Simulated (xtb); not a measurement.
# Geometry relaxation of CH3BrOZn (part 1 of 2)

System: CH3BrOZn, SMILES [OH][Zn][CH2]Br.
Method: GFN2-xTB (xtb 6.7.1).

Some settings of this run were made unusual or wrong on purpose. The geometry comes from this level: GFN2-xTB.

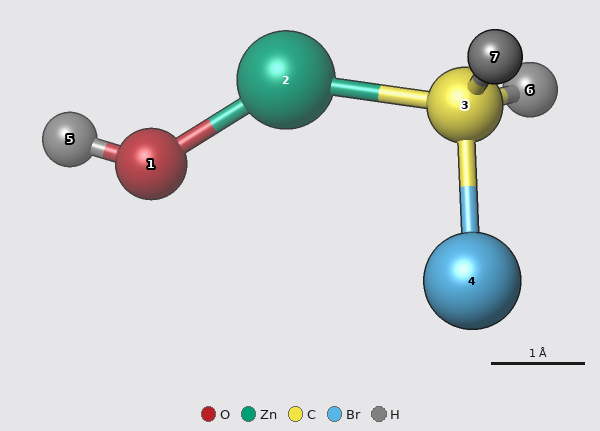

**Figure 1.** The starting structure (ball-and-stick view, seen at a tilt; atoms are numbered from 1 in the order of the input). Sticks mark near contacts. Bond lengths as drawn: Br–C 1.94 Å, C–H 1.08 Å, C–Zn 2.01 Å, H–O 0.95 Å and O–Zn 1.72 Å.

## Input file (input.xyz)
```
7

O     -1.81417000     1.00053000    -0.85876000
Zn    -0.14718000     0.80251000    -0.47903000
C      1.06030000    -0.50100000     0.45675000
Br    -0.16555000    -1.88568000     1.04544000
H     -2.26812000     1.69110000    -1.33311000
H      1.79010000    -0.98798000    -0.17972000
H      1.54463000    -0.11948000     1.34842000
```

Launch command:
```bash
xtb input.xyz -o tight -c 0 --gfn 2 --acc 1000 | tee xtb.out
```

## What the program printed
```
* xtb version 6.7.1
   ID    Z sym.   atoms
    1    8 O      1
    2   30 Zn     2
    3    6 C      3
    4   35 Br     4
    5    1 H      5-7

           -------------------------------------------------
          |                Calculation Setup                |
           -------------------------------------------------

          program call               : xtb input.xyz -o tight -c 0 --gfn 2 --acc 1000
          coordinate file            : input.xyz
          omp threads                :                     1

           -------------------------------------------------
          |                 G F N 2 - x T B                 |
           -------------------------------------------------

      * Hamiltonian:
        H0-scaling (s, p, d)           1.850000    2.230000    2.230000
        zeta-weighting                 0.500000
      * Dispersion:
        s8                             2.700000
        a1                             0.520000
        a2                             5.000000
        s9                             5.000000
      * Repulsion:
        kExp                           1.500000    1.000000
        rExp                           1.000000
      * Coulomb:
        alpha                          2.000000
        third order                    shell-resolved
        anisotropic                    true
        a3                             3.000000
        a5                             4.000000
        cn-shift                       1.200000
        cn-exp                         4.000000
        max-rad                        5.000000

          ...................................................
          :                      SETUP                      :
          :.................................................:
          :  # basis functions                  25          :
          :  # atomic orbitals                  24          :
          :  # shells                           12          :
          :  # electrons                        22          :
          :  max. iterations                   250          :
          :  Hamiltonian                  GFN2-xTB          :
          :  restarted?                      false          :
          :  GBSA solvation                  false          :
          :  PC potential                    false          :
          :  electronic temp.          300.0000000     K    :
          :  accuracy                 1000.0000000          :
          :  -> integral cutoff          0.2000000E+02      :
          :  -> integral neglect         0.1000000E-04      :
          :  -> SCF convergence          0.1000000E-02 Eh   :
          :  -> wf. convergence          0.1000000E+00 e    :
          :  Broyden damping             0.4000000          :
          :  net charge                          0          :
          :  unpaired electrons                  0          :
          ...................................................

 iter      E             dE          RMSdq      gap      omega  full diag
   1    -12.2063304 -0.122063E+02  0.977E+00    3.31       0.0  T
   2    -12.1592365  0.470939E-01  0.696E+00    4.10       1.0  T
   3    -12.3350033 -0.175767E+00  0.396E+00    3.23       1.0  T
   4    -12.4001720 -0.651687E-01  0.113E+00    3.27       1.0  T
   5    -12.4002200 -0.480031E-04  0.781E-01    3.28       1.0  T
   6    -12.4009730 -0.753001E-03  0.567E-01    3.23       1.0  T

   *** convergence criteria satisfied after 6 iterations ***

         #    Occupation            Energy/Eh            Energy/eV
      -------------------------------------------------------------
         1        2.0000           -0.8411222             -22.8881
       ...           ...                  ...                  ...
         5        2.0000           -0.5254296             -14.2977
         6        2.0000           -0.5026619             -13.6781
         7        2.0000           -0.4898397             -13.3292
         8        2.0000           -0.4451104             -12.1121
         9        2.0000           -0.4387666             -11.9394
        10        2.0000           -0.4125846             -11.2270
        11        2.0000           -0.3995367             -10.8719 (HOMO)
        12                         -0.2809438              -7.6449 (LUMO)
        13                         -0.2184454              -5.9442
        14                         -0.0797334              -2.1697
        15                          0.0292412               0.7957
        16                          0.0301364               0.8201
       ...                                ...                  ...
        24                          0.6323528              17.2072
      -------------------------------------------------------------
                  HL-Gap            0.1185929 Eh            3.2271 eV
             Fermi-level           -0.3402403 Eh           -9.2584 eV

 SCC (total)                   0 d,  0 h,  0 min,  0.004 sec
 SCC setup                      ...        0 min,  0.000 sec (  1.952%)
 Dispersion                     ...        0 min,  0.000 sec (  0.862%)
 classical contributions        ...        0 min,  0.000 sec (  0.378%)
 integral evaluation            ...        0 min,  0.001 sec ( 16.539%)
 iterations                     ...        0 min,  0.002 sec ( 46.495%)
 molecular gradient             ...        0 min,  0.001 sec ( 30.436%)
 printout                       ...        0 min,  0.000 sec (  3.055%)

         :::::::::::::::::::::::::::::::::::::::::::::::::::::
         ::                     SUMMARY                     ::
         :::::::::::::::::::::::::::::::::::::::::::::::::::::
         :: total energy             -12.335917929299 Eh    ::
         :: gradient norm              0.005078853211 Eh/a0 ::
         :: HOMO-LUMO gap              3.227076858262 eV    ::
         ::.................................................::
         :: SCC energy               -12.400971198977 Eh    ::
         :: -> isotropic ES            0.077492599213 Eh    ::
         :: -> anisotropic ES         -0.000788014614 Eh    ::
         :: -> anisotropic XC         -0.001860228623 Eh    ::
         :: -> dispersion             -0.003645673528 Eh    ::
         :: repulsion energy           0.065053269678 Eh    ::
         :: add. restraining           0.000000000000 Eh    ::
         :: total charge               0.000000000000 e     ::
         :::::::::::::::::::::::::::::::::::::::::::::::::::::

      -----------------------------------------------------------
     |                   =====================                   |
     |                        A N C O P T                        |
     |                   =====================                   |
     |               Approximate Normal Coordinate               |
     |                Rational Function Optimizer                |
      -----------------------------------------------------------
      -----------------------------------------------------------
     |                   =====================                   |
     |                        A N C O P T                        |
     |                   =====================                   |
     |               Approximate Normal Coordinate               |
     |                Rational Function Optimizer                |
      -----------------------------------------------------------

          ...................................................
          :                      SETUP                      :
          :.................................................:
          :   optimization level             tight          :
          :   max. optcycles                   200          :
          :   ANC micro-cycles                  20          :
          :   degrees of freedom                15          :
          :.................................................:
          :   RF solver                   davidson          :
          :   write xtbopt.log                true          :
          :   linear?                        false          :
          :   energy convergence         0.1000000E-05 Eh   :
          :   grad. convergence          0.8000000E-03 Eh/α :
          :   maxmium RF displ.          1.0000000          :
          :   Hlow (freq-cutoff)         0.1000000E-01      :
          :   Hmax (freq-cutoff)         5.0000000          :
          :   S6 in model hess.         20.0000000          :
          ...................................................

generating ANC from exact Hessian ...
Using Lindh-Hessian (1995)
 Shifting diagonal of input Hessian by    9.0942013654410712E-003
 Lowest  eigenvalues of input Hessian
    0.000000    0.000000    0.000000    0.000000    0.000000    0.000000
    0.010000    0.016051    0.017616    0.025357    0.043950    0.046967
    0.049730    0.098165    0.172706    0.304164    0.527263    0.839464
 Highest eigenvalues
    0.304164    0.527263    0.839464    0.937261    1.054838    1.582563

........................................................................
.............................. CYCLE    1 ..............................
........................................................................

 iter      E             dE          RMSdq      gap      omega  full diag
   1    -12.4013797 -0.124014E+02  0.393E-01    3.31       0.0  T
   2    -12.4012981  0.816841E-04  0.366E-01    3.29       1.0  T
   3    -12.4015897 -0.291683E-03  0.293E-01    3.31       1.0  T
     SCC iter.                  ...        0 min,  0.001 sec
     gradient                   ...        0 min,  0.001 sec
 * total energy  :   -12.3365347 Eh     change       -0.6167615E-03 Eh
   gradient norm :     0.0033969 Eh/α   predicted     0.0000000E+00 (-100.00%)
   displ. norm   :     0.0139741 α      lambda       -0.2644102E-04
   maximum displ.:     0.0072428 α      in ANC's #8, #7, #1, ...

........................................................................
.............................. CYCLE    2 ..............................
........................................................................

 iter      E             dE          RMSdq      gap      omega  full diag
   1    -12.4016564 -0.124017E+02  0.110E-01    3.31       0.0  T
   2    -12.4016509  0.548464E-05  0.901E-02    3.33       1.0  T
   3    -12.4016802 -0.292876E-04  0.732E-02    3.32       1.0  T
     SCC iter.                  ...        0 min,  0.001 sec
     gradient                   ...        0 min,  0.001 sec
 * total energy  :   -12.3366675 Eh     change       -0.1328259E-03 Eh
   gradient norm :     0.0017166 Eh/α   predicted    -0.1322288E-04 ( -90.04%)
   displ. norm   :     0.0125125 α      lambda       -0.8906300E-05
   maximum displ.:     0.0092803 α      in ANC's #7, #8, #1, ...

........................................................................
.............................. CYCLE    3 ..............................
........................................................................

 iter      E             dE          RMSdq      gap      omega  full diag
   1    -12.4017693 -0.124018E+02  0.712E-02    3.32       0.0  T
   2    -12.4017715 -0.222324E-05  0.504E-02    3.33       1.0  T
   3    -12.4017715  0.930945E-08  0.433E-02    3.33       1.0  T
     SCC iter.                  ...        0 min,  0.001 sec
     gradient                   ...        0 min,  0.001 sec
 * total energy  :   -12.3366881 Eh     change       -0.2059025E-04 Eh
   gradient norm :     0.0008081 Eh/α   predicted    -0.4453103E-05 ( -78.37%)
   displ. norm   :     0.0069320 α      lambda       -0.1903443E-05
   maximum displ.:     0.0045186 α      in ANC's #4, #7, #1, ...

........................................................................
.............................. CYCLE    4 ..............................
........................................................................

 iter      E             dE          RMSdq      gap      omega  full diag
   1    -12.4018037 -0.124018E+02  0.377E-02    3.33       0.0  T
   2    -12.4018016  0.210531E-05  0.353E-02    3.33       1.1  T
   3    -12.4018068 -0.518666E-05  0.242E-02    3.33       1.6  T
     SCC iter.                  ...        0 min,  0.001 sec
     gradient                   ...        0 min,  0.001 sec
 * total energy  :   -12.3366931 Eh     change       -0.4977264E-05 Eh
   gradient norm :     0.0002459 Eh/α   predicted    -0.9525926E-06 ( -80.86%)
   displ. norm   :     0.0097288 α      lambda       -0.7419752E-06
   maximum displ.:     0.0091595 α      in ANC's #1, #4, #2, ...

........................................................................
.............................. CYCLE    5 ..............................
........................................................................

 iter      E             dE          RMSdq      gap      omega  full diag
   1    -12.4018144 -0.124018E+02  0.354E-02    3.33       0.0  T
   2    -12.4018144 -0.231026E-07  0.223E-02    3.33       1.7  T
   3    -12.4018124  0.202802E-05  0.171E-02    3.33       2.2  T
     SCC iter.                  ...        0 min,  0.001 sec
     gradient                   ...        0 min,  0.001 sec
 * total energy  :   -12.3366923 Eh     change        0.7747465E-06 Eh
   gradient norm :     0.0001855 Eh/α   predicted    -0.3717752E-06 (-147.99%)
   displ. norm   :     0.0020744 α      lambda       -0.1289561E-06
   maximum displ.:     0.0017364 α      in ANC's #1, #7, #9, ...

........................................................................
.............................. CYCLE    6 ..............................
........................................................................

 iter      E             dE          RMSdq      gap      omega  full diag
   1    -12.4018089 -0.124018E+02  0.109E-02    3.33       0.0  T
   2    -12.4018089 -0.285908E-07  0.758E-03    3.33       5.0  T
   3    -12.4018089  0.207479E-07  0.574E-03    3.33       6.6  T
     SCC iter.                  ...        0 min,  0.001 sec
     gradient                   ...        0 min,  0.001 sec
 * total energy  :   -12.3366947 Eh     change       -0.2434544E-05 Eh
   gradient norm :     0.0000673 Eh/α   predicted    -0.6313281E-07 ( -97.41%)
   displ. norm   :     0.0030385 α      lambda       -0.5755987E-07
   maximum displ.:     0.0028309 α      in ANC's #1, #7, #4, ...
```

Cost: the xtb run behind this (7 atoms in its input) took 0.06 s of wall time on one thread of Intel Xeon Platinum 8259CL (Skylake/Cascade Lake). The host was shared, so the time is rough.
